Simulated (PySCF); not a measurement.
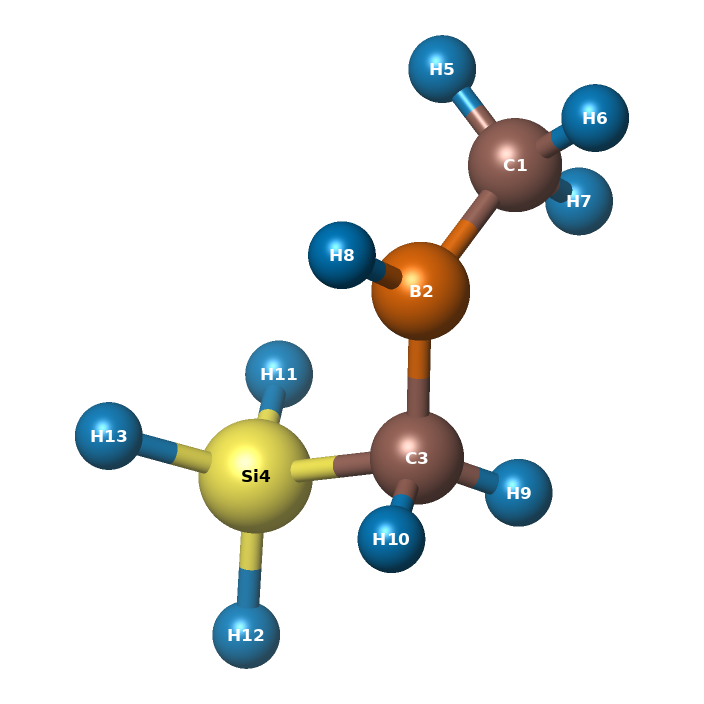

The geometry was computed by an optimisation with PBE0-D3(BJ)/def2-SVP. No frequency run is at hand to confirm it as a minimum. Method: B3LYP/pcJ-1 indirect spin-spin coupling, non-relativistic, gas phase (PySCF 2.14.0). Isotopes: 11B, 13C, 1H, 29Si.

Give the spin–spin coupling constants of these pairs, with the number of bonds between them: B2/H8, B2/C3, C3/Si4, Si4/H12, Si4/H11, B2/H6, B2/H7, B2/H5, Si4/H10, Si4/H9, B2/H11, B2/H12.

| pair | bonds apart | J (Hz) |
| --- | --- | --- |
| B2, H8 | 1 | 128.2 |
| B2, C3 | 1 | 49.0 |
| C3, Si4 | 1 | −25.3 |
| Si4, H12 | 1 | −223.1 |
| Si4, H11 | 1 | −210.4 |
| B2, H6 | 2 | −5.3 |
| B2, H7 | 2 | −5.1 |
| B2, H5 | 2 | −4.5 |
| Si4, H10 | 2 | 12.3 |
| Si4, H9 | 2 | 11.6 |
| B2, H11 | 3 | 0.8 |
| B2, H12 | 3 | 7.3 |

Time and hardware: the B3LYP/pcJ-1 indirect spin-spin coupling run behind this (13 atoms in its input) took 57 s (wall time) on one thread of Intel Xeon at 2.5 GHz, with a peak memory of 0.8 GiB. The host was shared with other jobs, which can slow a run.
